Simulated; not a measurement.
## Single-point calculation, with input and output: SO2

The run: single-point calculation of SO2 (6 atoms in the cell). Method and program: DFT PBE, scalar-relativistic, plane waves, PAW, spin-polarised.

The structure was made by swapping elements on the sites of another compound; it need not be a known phase. It belongs to a series of runs on one base structure; here: tetragonal zirconia type (P4_2/nmc, No. 137). Figures and captions count atoms from 1; the log counts them from 0 in places.

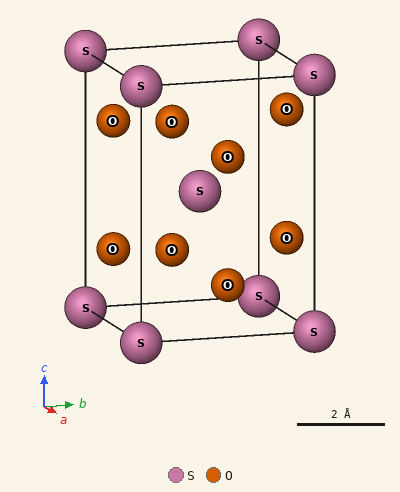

Fig. 1: The structure as given in the input (ball-and-stick view of the cell of the calculation, seen slightly off an axis).

Input
```yaml
crystal:
  lattice:
    - [4.217911, 0.0, 0.0]
    - [0.0, 4.217911, 0.0]
    - [0.0, 0.0, 6.072168529]
  atoms:
    - { symbol: S, position: [0.0, 0.0, 0.0] }
    - { symbol: S, position: [0.5, 0.5, 0.5] }
    - { symbol: O, position: [0.0, 0.5, 0.203], spin: 1.0 }
    - { symbol: O, position: [0.0, 0.5, 0.703], spin: 1.0 }
    - { symbol: O, position: [0.5, 0.0, 0.297], spin: 1.0 }
    - { symbol: O, position: [0.5, 0.0, 0.797], spin: 1.0 }
basis:
  ecutwfc: 420
kpoints:
  mp_grid: { grid: [4, 4, 4] }
hamiltonian:
  xc: pbe
scf:
  occupations: { method: gaussian, width: 0.1 }
  lower_state_search: "off"
output:
  forces: true
  stress: true
  eigenvalues: true
  populations: true
magnetization:
  spin_polarized: true
```

Launched with:
```bash
dft run input.yaml --threads 1 --pin off --max-ram 2560MiB --backend cpu --events-out ev --progress --plain --runs-dir out
```

The program's output
```
Engine: dft, x86_64-unknown-linux-gnu
Pseudopotentials: kind: paw
Pseudopotential: S, paw, valence charge 6, recommended cutoff 420 eV (normal), S.paw
Pseudopotential: O, paw, valence charge 6, recommended cutoff 420 eV (normal), O.paw
Functional definition: PBE
  parameter kappa = 0.804
  parameter beta = 0.06672455060314922
  exchange = pbe_x(kappa = kappa, mu = beta*pi^2/3)
  correlation = pbe_c(beta = beta)
Crystal: 6 atoms, lattice volume = 108.029 Å³
Basis set: ecut = 420 eV, 2129 PW (Γ), exchange–correlation on 60×60×90 points (8 copies of the dense FFT grid, shifted against one another)
Bands: 26, of which v1, the nominal top of the filled ones, is band 18 counted from 1 (17 counted from 0)
Symmetry: 16 space group operations
Space group: P42/nmc (ITA 137), of the structure as read, at distance tolerance 4.8e-5 Å
Magnetic group: BNS 137.507 (UNI 1167), of the structure as read, at distance tolerance 4.8e-5 Å
k-points: 18 of 64
Non-local potential: S, projectors of the file, l = 0: 2, l = 1: 2, l = 2: 2
Non-local potential: O, projectors of the file, l = 0: 2, l = 1: 2, l = 2: 1
PAW form: soft (Blöchl's): semilocal exchange-correlation on the pseudo side does not see the compensation charge
PAW one-centre angular grid: S, 110 points (default); XC on 64 Gauss nodes
PAW one-centre angular grid: O, 110 points (default); XC on 64 Gauss nodes
Initial density: superposition of atomic densities (chi_scale 0.1, normalization cell, long waves kept (reshape's long-wave potential 0.01 eV rms))
Starting moments: Σ|m| = 4 μB on 4 of 6 sites
Initial wavefunctions: pseudopotential atomic-orbital guess
Functional: x = pbe(κ = 0.804, μ = 0.2195149727645171), c = pbe(β = 0.06672455060314922)
SCF iter   1: F=—  HF=-4056.056139 eV  |F-HF|=—  |Δ(HF+E_count)|=         —  Δρ=7.85e-2 (↑4.30e-2 ↓7.85e-2)  dr2=1.69e1  dr2_m=1.72e0  M=0.170 μB ∫|m|=2.007 μB  β_m=0.30  ethr=3.10e-3  ⟨swp⟩=6.7  Hψ=4049  notcnv=0
preconditioner: auto → Kerker (q_TF=auto, 2.272 Å⁻¹)  [metal: Δε(μ)=0.021 eV  Ē_g=9.850 eV  σ=0.100 eV  W_gap=0.12  n_scr=20 (ndim 8)  ℏωp=21.4 eV  f_vac=0.080  D(μ)=1.89/eV (n_scr^D=6)]
spin=Collinear: Kerker preconditioning applied to the charge; magnetization (m = ρ↑ − ρ↓) channel mixes plain (no charge-response kernel on spin).
SCF iter   2: F=—  HF=-4054.640017 eV  |F-HF|=—  |Δ(HF+E_count)|=    1.42e0  Δρ=4.06e-2 (↑4.06e-2 ↓1.72e-2)  dr2=1.26e0  dr2_m=3.78e-1  M=1.070 μB ∫|m|=2.366 μB  β_m=0.30  ethr=3.10e-3  ⟨swp⟩=2.8  Hψ=2050  notcnv=0  defer=72
SCF iter   3: F=—  HF=-4054.554358 eV  |F-HF|=—  |Δ(HF+E_count)|=   8.57e-2  Δρ=2.63e-2 (↑2.63e-2 ↓1.96e-2)  dr2=6.01e-1  dr2_m=3.73e-1  M=0.628 μB ∫|m|=2.103 μB  β_m=0.30  ethr=3.10e-3  ⟨swp⟩=2.4  Hψ=1287  notcnv=0  defer=72
SCF iter   4: F=—  HF=-4054.508535 eV  |F-HF|=—  |Δ(HF+E_count)|=   4.58e-2  Δρ=1.50e-2 (↑1.50e-2 ↓1.32e-2)  dr2=7.87e-2  dr2_m=1.77e-1  M=0.656 μB ∫|m|=2.072 μB  β_m=0.30  ethr=1.67e-3  ⟨swp⟩=2.0  Hψ=1632  notcnv=0  defer=72
SCF iter   5: F=—  HF=-4054.542178 eV  |F-HF|=—  |Δ(HF+E_count)|=   3.36e-2  Δρ=1.24e-2 (↑1.09e-2 ↓1.24e-2)  dr2=2.11e-2  dr2_m=1.32e-1  M=0.542 μB ∫|m|=1.927 μB  β_m=0.30  ethr=2.19e-4  ⟨swp⟩=1.1  Hψ=1192  notcnv=0  defer=72
SCF iter   6: F=—  HF=-4054.574985 eV  |F-HF|=—  |Δ(HF+E_count)|=   3.28e-2  Δρ=9.91e-3 (↑9.91e-3 ↓8.66e-3)  dr2=6.94e-3  dr2_m=8.47e-2  M=0.509 μB ∫|m|=1.836 μB  β_m=0.30  ethr=5.86e-5  ⟨swp⟩=2.6  Hψ=1352  notcnv=0  defer=72
SCF iter   7: F=—  HF=-4054.593277 eV  |F-HF|=—  |Δ(HF+E_count)|=   1.83e-2  Δρ=8.38e-3 (↑7.80e-3 ↓8.38e-3)  dr2=1.93e-3  dr2_m=6.46e-2  M=0.437 μB ∫|m|=1.728 μB  β_m=0.30  ethr=1.93e-5  ⟨swp⟩=1.8  Hψ=1110  notcnv=0  defer=72
Mixer restart at iter 7: flushing history
spin-set hold released at iteration 7 (site moments contracting): the magnetisation degrees of freedom join the quasi-Newton model from the next iteration; the mixer history was flushed
SCF iter   8: F=—  HF=-4054.606507 eV  |F-HF|=—  |Δ(HF+E_count)|=   1.32e-2  Δρ=6.90e-3 (↑6.90e-3 ↓6.77e-3)  dr2=3.19e-4  dr2_m=4.62e-2  M=0.400 μB ∫|m|=1.640 μB  β_m=0.46  ethr=5.37e-6  ⟨swp⟩=2.2  Hψ=1430  notcnv=0  defer=72
SCF iter   9: F=—  HF=-4054.638802 eV  |F-HF|=—  |Δ(HF+E_count)|=   3.23e-2  Δρ=5.70e-3 (↑1.38e-3 ↓5.70e-3)  dr2=3.26e-2  dr2_m=1.15e-2  M=0.274 μB ∫|m|=1.282 μB  β_m=0.50  ethr=8.86e-7  ⟨swp⟩=2.6  Hψ=1822  notcnv=0  defer=72
SCF iter  10: F=—  HF=-4054.644135 eV  |F-HF|=—  |Δ(HF+E_count)|=   5.33e-3  Δρ=2.05e-3 (↑2.05e-3 ↓1.40e-3)  dr2=1.01e-3  dr2_m=2.86e-3  M=0.205 μB ∫|m|=1.015 μB  β_m=0.75  ethr=8.86e-7  ⟨swp⟩=2.6  Hψ=1726  notcnv=0  defer=72
SCF iter  11: F=—  HF=-4054.649448 eV  |F-HF|=—  |Δ(HF+E_count)|=   5.31e-3  Δρ=1.14e-3 (↑1.03e-3 ↓1.14e-3)  dr2=2.37e-5  dr2_m=1.16e-3  M=0.189 μB ∫|m|=0.823 μB  β_m=0.88  ethr=8.86e-7  ⟨swp⟩=2.0  Hψ=1543  notcnv=0  defer=72
SCF iter  12: F=—  HF=-4054.653214 eV  |F-HF|=—  |Δ(HF+E_count)|=   3.77e-3  Δρ=3.40e-4 (↑3.40e-4 ↓3.00e-4)  dr2=1.39e-5  dr2_m=9.82e-5  M=0.146 μB ∫|m|=0.500 μB  β_m=0.94  ethr=6.59e-8  ⟨swp⟩=3.1  Hψ=2060  notcnv=0  defer=72
SCF iter  13: F=—  HF=-4054.653565 eV  |F-HF|=—  |Δ(HF+E_count)|=   3.52e-4  Δρ=1.92e-4 (↑1.92e-4 ↓1.30e-4)  dr2=1.14e-5  dr2_m=2.49e-5  M=0.126 μB ∫|m|=0.391 μB  β_m=0.97  ethr=3.87e-8  ⟨swp⟩=3.1  Hψ=1875  notcnv=0  defer=72
SCF iter  14: F=—  HF=-4054.653656 eV  |F-HF|=—  |Δ(HF+E_count)|=   9.10e-5  Δρ=8.41e-5 (↑7.50e-5 ↓8.41e-5)  dr2=1.30e-6  dr2_m=5.88e-6  M=0.107 μB ∫|m|=0.316 μB  β_m=0.98  ethr=3.16e-8  ⟨swp⟩=2.2  Hψ=1557  notcnv=0  defer=72
SCF iter  15: F=—  HF=-4054.653675 eV  |F-HF|=—  |Δ(HF+E_count)|=   1.86e-5  Δρ=3.33e-5 (↑3.33e-5 ↓2.73e-5)  dr2=1.02e-7  dr2_m=8.80e-7  M=0.092 μB ∫|m|=0.267 μB  β_m=0.99  ethr=3.61e-9  ⟨swp⟩=3.0  Hψ=1915  notcnv=0  defer=72
SCF iter  16: F=—  HF=-4054.653676 eV  |F-HF|=—  |Δ(HF+E_count)|=   1.34e-6  Δρ=1.90e-5 (↑1.37e-5 ↓1.90e-5)  dr2=1.30e-7  dr2_m=2.43e-7  M=0.090 μB ∫|m|=0.259 μB  β_m=1.00  ethr=2.78e-10  ⟨swp⟩=10.0  Hψ=4640  notcnv=0
iter 17 did not close the SCF: its close was put off for a magnetic moment that had not settled (scf_convergence_deferred on its scf_iter line)
SCF iter  17: F=-4054.653676 eV  HF=-4054.653676 eV  |F-HF|=1.36e-8  |Δ(HF+E_count)|=   4.59e-7  Δρ=7.26e-6 (↑7.26e-6 ↓4.60e-6)  dr2=5.48e-8  dr2_m=2.61e-8  M=0.091 μB ∫|m|=0.261 μB  β_m=1.00  ethr=2.78e-10  ⟨swp⟩=3.0  Hψ=3600  notcnv=0
iter 18 did not close the SCF: its close was put off for a magnetic moment that had not settled (scf_convergence_deferred on its scf_iter line)
SCF iter  18: F=-4054.653676 eV  HF=-4054.653676 eV  |F-HF|=5.06e-10  |Δ(HF+E_count)|=   7.19e-8  Δρ=2.14e-6 (↑1.63e-6 ↓2.14e-6)  dr2=3.44e-9  dr2_m=2.82e-9  M=0.091 μB ∫|m|=0.263 μB  β_m=1.00  ethr=1.52e-10  ⟨swp⟩=3.0  Hψ=3221  notcnv=0
iter 19 did not close the SCF: its close was put off for a magnetic moment that had not settled (scf_convergence_deferred on its scf_iter line)
SCF iter  19: F=-4054.653676 eV  HF=-4054.653676 eV  |F-HF|=6.49e-9  |Δ(HF+E_count)|=   6.73e-9  Δρ=1.26e-6 (↑1.24e-6 ↓1.26e-6)  dr2=7.40e-9  dr2_m=3.49e-10  M=0.091 μB ∫|m|=0.263 μB  β_m=1.00  ethr=9.56e-12  ⟨swp⟩=1.0  Hψ=2596  notcnv=0
SCF iter  20: F=-4054.653676 eV  HF=-4054.653676 eV  |F-HF|=1.96e-11  |Δ(HF+E_count)|=  2.59e-11  Δρ=1.91e-7 (↑1.68e-7 ↓1.91e-7)  dr2=1.87e-11  dr2_m=2.92e-11  M=0.091 μB ∫|m|=0.263 μB  ethr=9.56e-12  ⟨swp⟩=1.0  Hψ=2501  notcnv=0
SCF 1 converged in 20 iterations: F = -4054.653676 eV  dr2 = 1.87e-11
  greatest PAW one-centre occupation: 0.901 electrons in one spin orbital (limit 2), on the S atom at site 1 (counted from 0), in its partial waves of l = 0
```

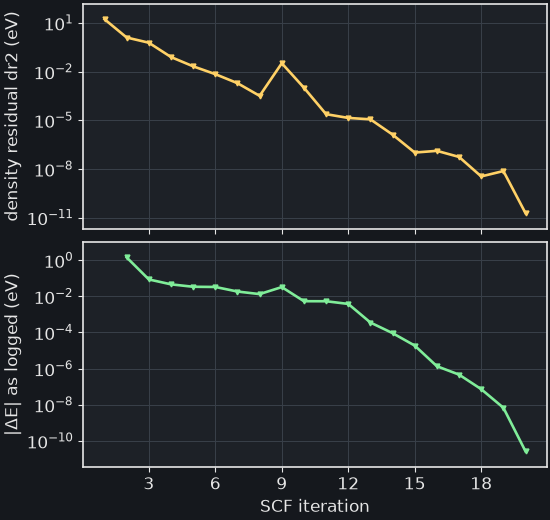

Fig. 2: Convergence of the self-consistent field: density residual dr2 and size of the energy change against the SCF iteration. The residual falls unevenly and jumps up by a factor of two or more 2 times on the way down.

```
SCF converged after 20 iterations
Magnetization: 0.0914 μB (18.0457 up, 17.9543 down)
Absolute magnetization: 0.2629 μB (∫|ρ↑−ρ↓|, with the PAW one-centre terms)
Spin contamination: 0.0029 ħ² per cell (⟨S²⟩ above its minimum at these occupations)
Per-site moments (μB) at R_I (Å): [(-0.03083177419116787, 1.007642166674199), (-0.030831774191167855, 1.0076421666741988), (0.04281081941708042, 1.007642166674199), (0.04281081941708046, 1.0076421666741988), (0.04281081941708042, 1.007642166674199), (0.04281081941708045, 1.007642166674199)]
Free energy (F): -4054.653676 eV
Harris-Foulkes:  -4054.653676 eV  (|F-HF|=1.96e-11)
Internal energy: -4054.638986 eV  (E = F + TS)
E sigma→0 (E₀):  -4054.646331 eV
Entropy (-TS):   -0.014690 eV (-2.448 meV/atom)
Fermi energy:    0.539797 eV
--- Per-component energies (eV) ---
  E_band       = -195.423298
  E_kinetic    = 849.004942
  E_local      = -1798.808462  (includes V_loc(G=0)·N_el)
  E_nonlocal   = 253.156443
  E_hartree    = 581.427541
  E_xc         = -465.766985
  E_vxc        = -519.683279  (∫ρ·V_xc dr)
  E_paw        = -1823.189419  (= ΣΔE_a)
  E_vpaw       = -141.956812  (= ΣTr[D̂ρ^β])
  E_aug_tail   = 0.008741  (compensation charges beyond the density's cutoff)
  E_ewald      = -1650.471786
  E_smearing   = -0.014690  (= −TS)
  E_closure    = -0.000000  (closes the sum)
  Σ components = -4054.653676   (vs F -4054.653676, Δ=0.00e0)
--- Forces (eV/Å), atoms counted from 1 ---
  atom   1  S      0.00000000     0.00000000     0.00000000
  atom   2  S      0.00000000     0.00000000    -0.00000000
  atom   3  O      0.00000000     0.00000000    -0.87741924
  atom   4  O      0.00000000     0.00000000    -0.87741924
  atom   5  O      0.00000000     0.00000000     0.87741924
  atom   6  O      0.00000000     0.00000000     0.87741924
  max |Σ_I F_I| component: 1.11e-16 eV/Å
--- Stress (GPa, compression-positive) ---
      -25.364533       0.000000       0.000000
        0.000000     -25.364533       0.000000
        0.000000       0.000000     -21.365137
  P = ⅓ Tr σ = -24.0314 GPa (-240.314 kbar)
--- Band table (eV; the first three rows and the last of 36) ---
  k-point 0 ↑: bands = ["-16.1259", "-15.3782", "-15.0805", "-15.0094", "-11.2872", "-10.4293", "-3.1677", "-3.1677", "-1.8839", "-1.8839", "-1.2645", "-1.1826", "-0.8742", "-0.8742", "-0.7132", "-0.0445", "0.3779", "0.4204", "0.4204", "1.2252", "1.7350", "1.7350", "2.4759", "2.4759", "9.6884", "9.8017"]
  k-point 1 ↑: bands = ["-16.0408", "-15.5310", "-15.0574", "-14.9903", "-11.1489", "-10.5445", "-3.0581", "-3.0581", "-2.1605", "-2.1605", "-1.1545", "-1.1521", "-0.6852", "-0.6852", "-0.6738", "0.1102", "0.1454", "0.4069", "0.4069", "1.0047", "1.7848", "1.7848", "2.4266", "2.4266", "10.0649", "10.1013"]
  k-point 2 ↑: bands = ["-15.8126", "-15.8126", "-15.0096", "-15.0096", "-10.8354", "-10.8354", "-2.8642", "-2.8642", "-2.4781", "-2.4781", "-1.0932", "-1.0932", "-0.5365", "-0.5365", "-0.3529", "-0.3529", "0.3863", "0.3863", "0.5260", "0.5260", "1.8510", "1.8510", "2.3628", "2.3628", "10.5428", "10.5428"]
  k-point 17 ↓: bands = ["-15.1822", "-15.1822", "-15.1822", "-15.1822", "-11.5941", "-11.5941", "-3.1440", "-3.1440", "-2.0037", "-2.0037", "-2.0037", "-2.0037", "-0.3060", "-0.3060", "0.2309", "0.2309", "0.5297", "0.5297", "1.7487", "1.7487", "1.7487", "1.7487", "2.1965", "2.1965", "10.2313", "10.2313"]
--- Löwdin populations: 6 sites ---
  site symbol       q [e]    m [muB]
     0      S      5.2064    -0.0441
     1      S      5.2064    -0.0441
     2      O      6.3610     0.0455
     3      O      6.3610     0.0455
     4      O      6.3610     0.0455
     5      O      6.3610     0.0455
  spilling = 0.003976 (of n_electrons = 36.000000)
```

File populations.tsv
```
# site	symbol	l	j	q_up	q_dn
# orbitals = lowdin
# n_electrons = 36.000000
# spilling = 0.003976
0	S	0_3S	-	0.994787	0.994346
0	S	1_3P	-	1.586389	1.630921
1	S	0_3S	-	0.994787	0.994346
1	S	1_3P	-	1.586389	1.630921
2	O	0_2S	-	0.989579	0.989908
2	O	1_2P	-	2.213685	2.167819
3	O	0_2S	-	0.989579	0.989908
3	O	1_2P	-	2.213685	2.167819
4	O	0_2S	-	0.989579	0.989908
4	O	1_2P	-	2.213685	2.167819
5	O	0_2S	-	0.989579	0.989908
5	O	1_2P	-	2.213685	2.167819
```

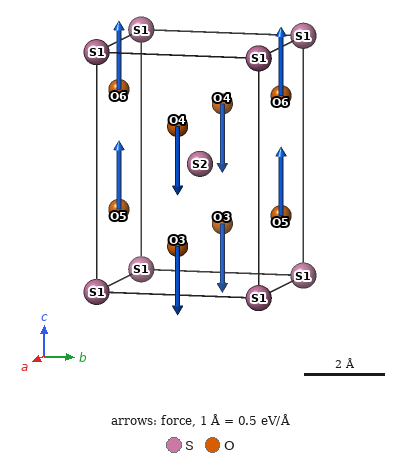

Fig. 3: Forces on the atoms as blue arrows (ball-and-stick view of the cell of the calculation, seen slightly off an axis; atoms are numbered from 1 in the order of the input). The largest act on all 4 O atoms (0.88 eV/Å). The geometry is not a stationary point of this energy.

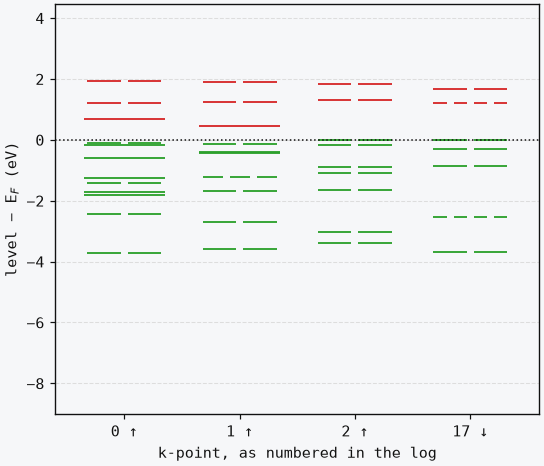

Fig. 4: Kohn–Sham levels near the Fermi level (dotted) at the few k-points that the log prints; levels within 0.02 eV of each other stand side by side. The system is metallic on the full mesh.

Key numbers

| quantity | value |
| --- | --- |
| outcome | converged |
| space group (tolerance 0.01 Å) | P4₂/nmc (137) |
| electrons treated | 36 |
| free energy | −4054.6537 eV |
| Fermi energy | 0.540 eV |
| gap on the k-point mesh | none (metallic) |
| net moment of the cell | 0.09 μB |
| integrated absolute moment | 0.26 μB |
| pressure | −24.03 GPa |
| largest force (length of the vector) | 0.877 eV/Å |
| hardware | 1 thread of Intel Xeon @ 2.50GHz (Skylake/Cascade Lake), 192 GiB of memory available, shared host |
| wall time | 18 s |
| peak memory | 0.44 GiB |

Remarks

The cell is under a tension of 24 GPa at this level, so it is not at its equilibrium volume.
